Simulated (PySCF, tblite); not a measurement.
**InH4F4+, an ion with solvent molecules: infrared bands, NMR shifts, interaction energy, spin-spin couplings and core binding energies**

Wanted: the infrared bands, NMR shifts, interaction energy, spin-spin couplings and core binding energies for `[In+]` with 4 × `F`.

Programs: tblite 0.8.0 and PySCF 2.14.0. All values are calculated, for the isolated system unless a continuum is named. Atoms count from 0, parts from 1.

## 1. The system as given

9 atoms, charge 1, multiplicity 1; geometry: rigid parts in contact. Parts: 1 = atom 0, `[In+]`, charge 1; 2 = atoms 1–2, `F`, charge 0; 3 = atoms 3–4, `F`, charge 0; 4 = atoms 5–6, `F`, charge 0; 5 = atoms 7–8, `F`, charge 0.

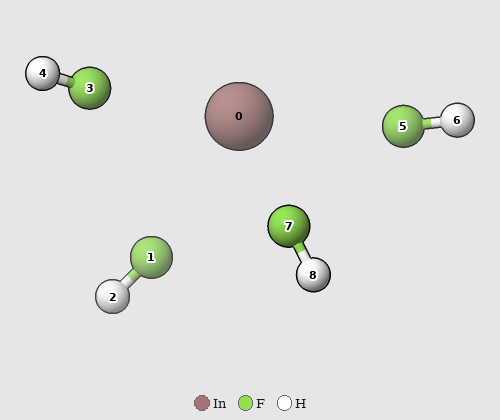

The starting geometry (indium brown, fluorine green, hydrogen white), atoms numbered.

## 2. Search for minima with GFN2-xTB

What the job is given:

```
{"job": {"kind": "dock", "xc": "GFN2-xTB", "basis": "xTB"}, "charge": 1, "multiplicity": 1, "parts": [{"atoms": "0-0", "charge": 1, "multiplicity": 1}, {"atoms": "1-2", "charge": 0, "multiplicity": 1}, {"atoms": "3-4", "charge": 0, "multiplicity": 1}, {"atoms": "5-6", "charge": 0, "multiplicity": 1}, {"atoms": "7-8", "charge": 0, "multiplicity": 1}]}
In    -0.338697    -0.190143    -0.050251
F     -0.536491     1.596637     2.145205
H     -0.481991     2.314507     2.752282
F      1.721495     1.660410    -0.268128
H      2.491143     2.185871    -0.400032
F     -1.243148    -2.846526     0.274153
H     -1.436454    -3.768107     0.247864
F      0.303235    -1.362532     2.254407
H      0.046025    -1.684756     3.098141
```

Method: GFN2-xTB search for minima from random contacts, gas phase.

On the command line:

```sh
> OMP_NUM_THREADS=1 python cluster_run.py task.json out
```

The driver reads the jobs from task.json and runs them one after another.

What it wrote:

```text
step      E/eV     max force
  0    -595.24039    0.134
  1    -595.24109    0.126
  2    -595.24474    0.168
  3    -595.24816    0.190
  4    -595.24946    0.097
  5    -595.24991    0.090
  6    -595.25045    0.092
  7    -595.25172    0.182
  8    -595.25416    0.287
  9    -595.25766    0.342
 10    -595.26108    0.272
 11    -595.26317    0.122
 12    -595.26393    0.124
 13    -595.26548    0.237
 14    -595.26884    0.384
 15    -595.27444    0.497
 16    -595.28123    0.430
 17    -595.28403    0.769
 18    -595.28155    0.632
 19    -595.29116    0.151
 20    -595.29216    0.163
 21    -595.29523    0.313
 22    -595.29637    0.058
 23    -595.29712    0.041
 24    -595.29765    0.075
 25    -595.29796    0.066
 26    -595.29855    0.128
 27    -595.29977    0.190
 28    -595.30147    0.230
 29    -595.30312    0.317
 30    -595.30546    0.190
 31    -595.30601    0.216
 32    -595.30703    0.079
 33    -595.30735    0.073
 34    -595.30791    0.111
 35    -595.30829    0.088
 36    -595.30995    0.067
 37    -595.31042    0.055
 38    -595.31083    0.065
 39    -595.31116    0.067
 40    -595.31182    0.083
 41    -595.31320    0.134
 42    -595.31547    0.129
 43    -595.31907    0.201
 44    -595.32084    0.089
 45    -595.32300    0.138
 46    -595.32340    0.104
 47    -595.32353    0.085
 48    -595.32381    0.054
 49    -595.32402    0.046
 50    -595.32435    0.080
 51    -595.32508    0.113
 52    -595.32640    0.125
 53    -595.32833    0.092
 54    -595.32946    0.064
 55    -595.32967    0.065
 56    -595.32976    0.120
 57    -595.32988    0.054
 58    -595.33028    0.046
 59    -595.33110    0.091
 60    -595.33133    0.079
 61    -595.33147    0.023
 62    -595.33153    0.020
 63    -595.33164    0.025
 64    -595.33178    0.036
 65    -595.33199    0.043
 66    -595.33231    0.081
 67    -595.33291    0.126
 68    -595.33384    0.127
 69    -595.33434    0.069
 70    -595.33448    0.048
 71    -595.33454    0.053
 72    -595.33460    0.037
 73    -595.33464    0.016
 74    -595.33469    0.023
 75    -595.33474    0.032
 76    -595.33491    0.046
 77    -595.33526    0.060
 78    -595.33599    0.072
 79    -595.33717    0.069
 80    -595.33865    0.083
 81    -595.34012    0.095
 82    -595.34152    0.065
 83    -595.34205    0.101
 84    -595.34204    0.166
 85    -595.34255    0.051
 86    -595.34272    0.041
 87    -595.34306    0.094
 88    -595.34327    0.087
 89    -595.34414    0.067
 90    -595.34514    0.050
 91    -595.34642    0.087
 92    -595.34719    0.172
 93    -595.34745    0.136
 94    -595.34805    0.063
 95    -595.34819    0.070
 96    -595.34842    0.038
 97    -595.34862    0.062
 98    -595.34896    0.032
 99    -595.34925    0.036
100    -595.34934    0.022
101    -595.34937    0.019
102    -595.34941    0.020
103    -595.34946    0.027
104    -595.34955    0.043
105    -595.34972    0.065
106    -595.35000    0.074
107    -595.35031    0.064
108    -595.35048    0.030
109    -595.35052    0.021
110    -595.35053    0.015

distinct minima (kcal/mol above the one taken): 0.00
binding energy -97.787 kcal/mol
```

Relaxation path:

```
step  energy from step 0 (eV)  largest force (eV/Å)
   0                   0.0000                0.1339
   4                  -0.0091                0.0965
   8                  -0.0138                0.2867
  12                  -0.0235                0.1241
  16                  -0.0408                0.4303
  20                  -0.0518                0.1640
  24                  -0.0573                0.0756
  28                  -0.0611                0.2294
  32                  -0.0666                0.0788
  36                  -0.0696                0.0671
  40                  -0.0714                0.0828
  44                  -0.0804                0.0887
  48                  -0.0834                0.0534
  52                  -0.0860                0.1246
  56                  -0.0894                0.1205
  60                  -0.0909                0.0790
  64                  -0.0914                0.0360
  68                  -0.0934                0.1269
  72                  -0.0942                0.0374
  76                  -0.0945                0.0459
  80                  -0.0983                0.0828
  84                  -0.1016                0.1665
  88                  -0.1029                0.0867
  92                  -0.1068                0.1722
  96                  -0.1080                0.0374
 100                  -0.1089                0.0214
 104                  -0.1092                0.0423
 108                  -0.1101                0.0305
 110                  -0.1101                0.0149
```

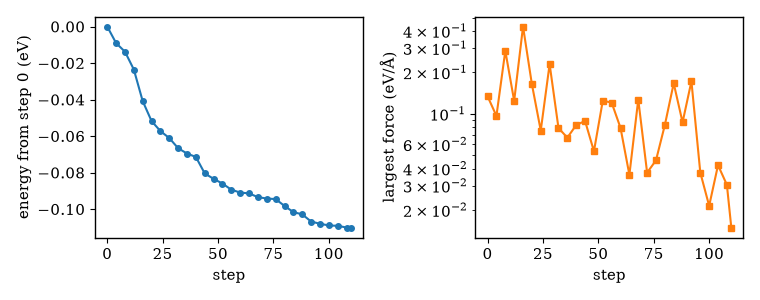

Energy and force, step by step.

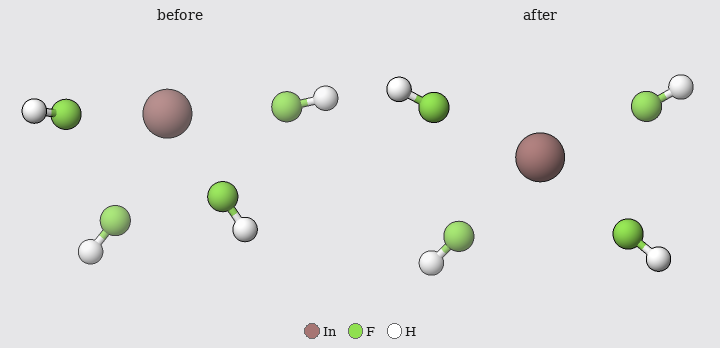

The geometry before (left) and after (right).

Distances of close pairs at the start and the end, largest changes first:

```
 bond  before (Å)  after (Å)  change (Å)
F7–H8       0.939      0.941      +0.002
F5–H6       0.942      0.941      -0.001
F1–H2       0.942      0.941      -0.001
F3–H4       0.941      0.941      -0.000
```

Contacts between the parts in the structure taken on (a selection, picked against the atoms' radii; other short pairs can be missing):

| atoms | distance (Å) | kind (by distance and angle) | angle (°) |
| --- | --- | --- | --- |
| In0···F7 | 2.81 | inside the van der Waals sum | – |
| In0···F5 | 2.81 | inside the van der Waals sum | – |
| In0···F1 | 2.82 | inside the van der Waals sum | – |
| In0···F3 | 2.82 | inside the van der Waals sum | – |

## 3. Infrared spectrum: GFN2-xTB

What the job is given:

```
{"job": {"kind": "ir", "xc": "GFN2-xTB", "basis": "xTB"}, "charge": 1, "multiplicity": 1, "parts": [{"atoms": "0-0", "charge": 1, "multiplicity": 1}, {"atoms": "1-2", "charge": 0, "multiplicity": 1}, {"atoms": "3-4", "charge": 0, "multiplicity": 1}, {"atoms": "5-6", "charge": 0, "multiplicity": 1}, {"atoms": "7-8", "charge": 0, "multiplicity": 1}]}
In     0.154591    -0.278522     0.800538
F     -0.233995     2.151593     2.170546
H     -0.330536     2.962681     2.637831
F      1.484884     1.686687    -0.720045
H      1.916919     2.325394    -1.259704
F     -0.904934    -2.764278     0.012074
H     -1.237232    -3.583504    -0.310311
F     -0.095709    -2.003187     3.000474
H     -0.228873    -2.591503     3.722237
```

Method: GFN2-xTB harmonic vibrations, gas phase.

What it wrote:

```text
mode    cm-1     km/mol
  1     -12.3      1.13
  2      17.7      3.15
  3      27.7      7.34
  4      31.5      0.82
  5      45.7      0.72
  6     136.4     24.28
  7     150.2     37.90
  8     170.5      6.96
  9     175.0      2.46
 10     185.0     49.67
 11     202.9     24.84
 12     219.5     96.19
 13     227.5    341.87
 14     273.8    389.97
 15     286.5   1019.02
 16     292.9    648.91
 17     305.9      0.49
 18    3631.2    216.04
 19    3633.0    471.43
 20    3635.6     60.05
 21    3641.3    124.25
```

The strongest bands and the atoms that carry them:

```csv
cm⁻¹,km/mol,atoms
228,341.9,"H4 35 %, H2 25 %, H6 15 %"
274,390.0,"H6 31 %, H4 26 %, H8 21 %, H2 13 %"
286,1019.0,"H4 35 %, H6 25 %, H2 20 %, H8 12 %"
293,648.9,"H2 26 %, H8 23 %, H6 22 %, H4 20 %"
3631,216.0,"H4 73 %, H2 21 %"
3633,471.4,"H2 45 %, H6 37 %, H4 13 %"
```

Strongest bands of the parts alone (cm⁻¹, km/mol): part 2: 3763 (72); part 3: 3763 (72); part 4: 3763 (72); part 5: 3763 (72). Tight-binding stretches of bonds to Ge, As and heavier atoms can be hundreds of cm⁻¹ off.

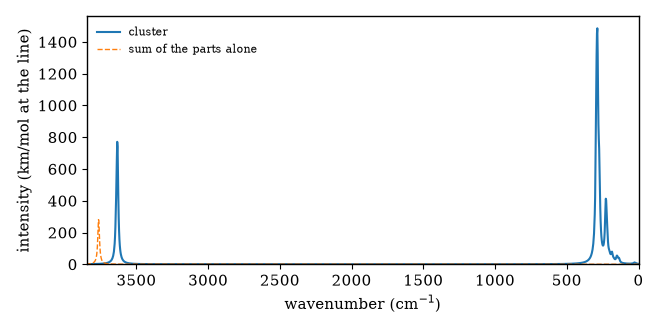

Infrared spectrum, unscaled, lines 14 cm⁻¹ wide, with the parts alone dashed.

On forming the cluster at 298.15 K and 1 atm (harmonic, kcal/mol): zero-point energy +3.20, all enthalpy terms beyond the electronic energy +2.03, −TΔS +28.10. 1 imaginary mode is left out of these sums, so they are rough.

## 4. Shielding tensors: PBE0/def2-SVP+pcSseg-1

What the job is given:

```
{"job": {"kind": "nmr", "xc": "PBE0", "basis": {"default": "pcSseg-1", "In": "def2-SVP"}}, "charge": 1, "multiplicity": 1, "parts": [{"atoms": "0-0", "charge": 1, "multiplicity": 1}, {"atoms": "1-2", "charge": 0, "multiplicity": 1}, {"atoms": "3-4", "charge": 0, "multiplicity": 1}, {"atoms": "5-6", "charge": 0, "multiplicity": 1}, {"atoms": "7-8", "charge": 0, "multiplicity": 1}]}
In     0.154591    -0.278522     0.800538
F     -0.233995     2.151593     2.170546
H     -0.330536     2.962681     2.637831
F      1.484884     1.686687    -0.720045
H      1.916919     2.325394    -1.259704
F     -0.904934    -2.764278     0.012074
H     -1.237232    -3.583504    -0.310311
F     -0.095709    -2.003187     3.000474
H     -0.228873    -2.591503     3.722237
```

Method: GIAO PBE0/pcSseg-1 In:def2-SVP NMR shielding, scalar relativity only through core potentials, gas phase.

What it wrote:

```text
coarse grid: 39176 points
cycle   1  E = -590.7807135729  dE = -2.055e+01  |g| = 1.736e+00  |ddm| = 1.217e+01
cycle   2  E = -590.9798023806  dE = -1.991e-01  |g| = 1.503e+00  |ddm| = 3.920e+00
cycle   3  E = -591.3053247587  dE = -3.255e-01  |g| = 2.882e-01  |ddm| = 1.256e+00
cycle   4  E = -591.3160003287  dE = -1.068e-02  |g| = 3.715e-02  |ddm| = 1.602e-01
cycle   5  E = -591.3162286449  dE = -2.283e-04  |g| = 3.582e-03  |ddm| = 5.308e-02
cycle   6  E = -591.3162306457  dE = -2.001e-06  |g| = 5.863e-04  |ddm| = 2.669e-03
final grid: 81952 points
cycle   7  E = -591.3162365188  dE = -6.600e-07  |g| = 7.194e-04  |ddm| = 1.306e-03
cycle   8  E = -591.3162364854  dE =  3.344e-08  |g| = 8.914e-04  |ddm| = 6.682e-04
cycle   9  E = -591.3162365904  dE = -1.050e-07  |g| = 3.294e-05  |ddm| = 3.578e-04
cycle  10  E = -591.3162365906  dE = -1.708e-10  |g| = 7.308e-06  |ddm| = 4.273e-05
converged SCF energy = -591.3162365906

GIAO shielding tensors (ppm)
atom      isotropic    diamagn.    paramagn.     s11        s22        s33       span
  0 In         nan         nan         nan        nan        nan        nan        nan
  1 F      421.902     463.980     -42.078    386.561    392.524    486.622    100.062
  2 H       26.736      26.990      -0.254     18.043     18.489     43.675     25.632
  3 F      421.631     464.111     -42.480    386.668    391.794    486.430     99.762
  4 H       26.768      27.164      -0.396     18.123     18.484     43.698     25.575
  5 F      420.551     464.000     -43.449    383.884    391.473    486.295    102.411
  6 H       26.794      27.141      -0.347     18.099     18.547     43.736     25.637
  7 F      420.781     463.811     -43.030    383.988    392.081    486.272    102.285
  8 H       26.764      26.861      -0.097     18.016     18.572     43.705     25.689

== part 1 alone, relaxed ==
coarse grid: 8088 points
cycle   1  E = -189.5946364003  dE = -2.040e+01  |g| = 1.349e+00  |ddm| = 1.196e+01
cycle   2  E = -189.8043224358  dE = -2.097e-01  |g| = 7.864e-01  |ddm| = 3.088e+00
cycle   3  E = -189.9029496561  dE = -9.863e-02  |g| = 4.085e-02  |ddm| = 9.127e-01
cycle   4  E = -189.9033369803  dE = -3.873e-04  |g| = 2.073e-03  |ddm| = 1.040e-01
cycle   5  E = -189.9033379427  dE = -9.624e-07  |g| = 8.183e-05  |ddm| = 2.741e-03
final grid: 14048 points
cycle   6  E = -189.9033382270  dE = -2.863e-10  |g| = 7.382e-06  |ddm| = 7.869e-05
converged SCF energy = -189.9033382270

GIAO shielding tensors (ppm)
atom      isotropic    diamagn.    paramagn.     s11        s22        s33       span
  0 In         nan         nan         nan        nan        nan        nan        nan

== part 2 alone, relaxed ==
coarse grid: 1712 points
cycle   1  E = -100.2866227112  dE = -4.702e-02  |g| = 4.925e-01  |ddm| = 8.624e-01
cycle   2  E = -100.2714697551  dE =  1.515e-02  |g| = 6.275e-01  |ddm| = 4.911e-01
cycle   3  E = -100.3250628773  dE = -5.359e-02  |g| = 1.863e-02  |ddm| = 2.541e-01
cycle   4  E = -100.3251131417  dE = -5.026e-05  |g| = 3.379e-03  |ddm| = 8.876e-03
cycle   5  E = -100.3251145484  dE = -1.407e-06  |g| = 6.972e-05  |ddm| = 1.263e-03
final grid: 16976 points
cycle   6  E = -100.3344752850  dE = -9.129e-06  |g| = 2.982e-03  |ddm| = 6.106e-03
cycle   7  E = -100.3344747191  dE =  5.659e-07  |g| = 3.667e-03  |ddm| = 2.590e-03
cycle   8  E = -100.3344764741  dE = -1.755e-06  |g| = 3.102e-05  |ddm| = 1.414e-03
cycle   9  E = -100.3344764743  dE = -1.838e-10  |g| = 6.203e-06  |ddm| = 2.097e-05
converged SCF energy = -100.3344764743

GIAO shielding tensors (ppm)
atom      isotropic    diamagn.    paramagn.     s11        s22        s33       span
  0 F      404.814     465.023     -60.209    366.158    366.158    482.126    115.968
  1 H       28.813      28.845      -0.033     21.749     21.749     42.940     21.191
```

It took 18 s on 1 thread of AMD EPYC, shared host; peak memory 0.5 GiB.

Shifts follow as δ = σ(reference) − σ, with reference shieldings (ppm) from runs at the same level and on the same kind of geometry: ¹H TMS 31.72, ¹⁹F CFCl3 170.9. The references are single molecules in the gas phase, so shifts against H2O, NH3, PH3, H3PO4 or CFCl3 are not on the usual liquid scales and can be off by tens of ppm.

| atoms | environment | σ (ppm) | δ (ppm) |
| --- | --- | --- | --- |
| H2 | hydrogen on a fluorine | 26.74 | 4.98 |
| H8 | hydrogen on a fluorine | 26.76 | 4.95 |
| H4 | hydrogen on a fluorine | 26.77 | 4.95 |
| H6 | hydrogen on a fluorine | 26.79 | 4.92 |
| F5 | fluorine bonded to H | 420.6 | -249.6 |
| F7 | fluorine bonded to H | 420.8 | -249.8 |
| F3 | fluorine bonded to H | 421.6 | -250.7 |
| F1 | fluorine bonded to H | 421.9 | -251.0 |

Atoms past Kr carry core potentials, so their printed shieldings have no meaning and are left out of the table.

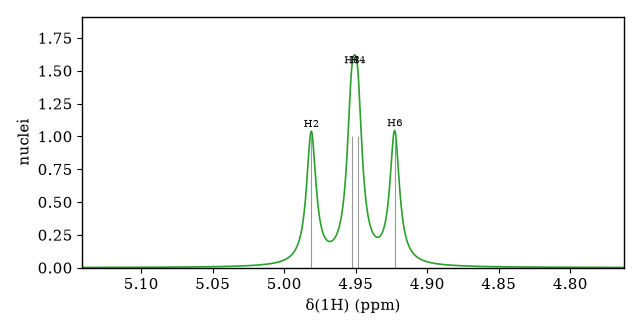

¹H lines at the computed shifts, without couplings. Lines are broadened to a width of 0.01 ppm (Lorentzian).

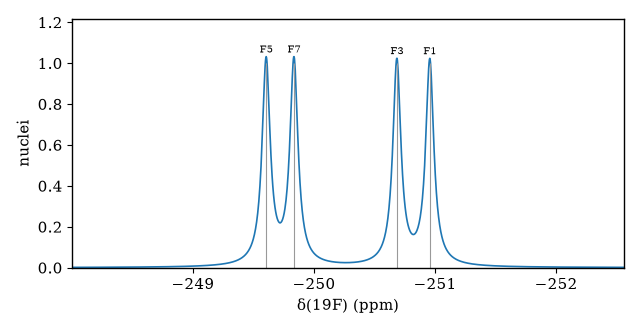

¹⁹F lines at the computed shifts, without couplings. Lines are broadened to a width of 0.08 ppm (Lorentzian).

The run also stored atomic charges by several schemes (e):

| atoms | Mulliken | ESP fit |
| --- | --- | --- |
| In0 | 0.82 | 0.98 |
| F1 | -0.30 | -0.50 |
| F3 | -0.30 | -0.55 |
| F5 | -0.30 | -0.55 |
| F7 | -0.30 | -0.50 |

Mulliken charges:

```
atom  value (e)
 In0       0.82
  F1      -0.30
  H2       0.35
  F3      -0.30
  H4       0.35
  F5      -0.30
  H6       0.34
  F7      -0.30
  H8       0.34
```

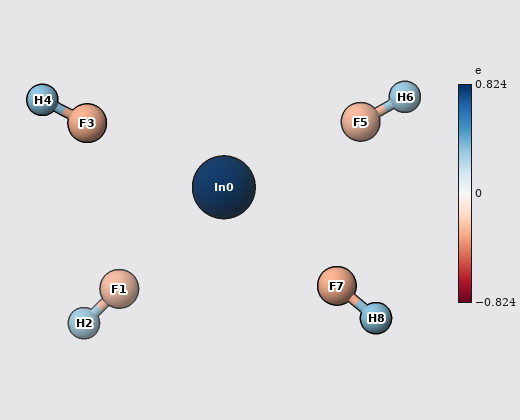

Mulliken charges, as colours on the atoms.

With diffuse functions Mulliken charges and Mayer bond orders lose their meaning; the other schemes are steadier.

Against the parts alone, each relaxed by itself:

```
atom  σ alone (ppm)  σ in the cluster  shift on binding (ppm)
  F1         404.81            421.90                  -17.09
  F3         404.81            421.63                  -16.82
  F7         404.81            420.78                  -15.97
  F5         404.81            420.55                  -15.74
  H2          28.81             26.74                   +2.08
  H8          28.81             26.76                   +2.05
  H4          28.81             26.77                   +2.04
  H6          28.81             26.79                   +2.02
```

(Part 1 of 4 ends here.)
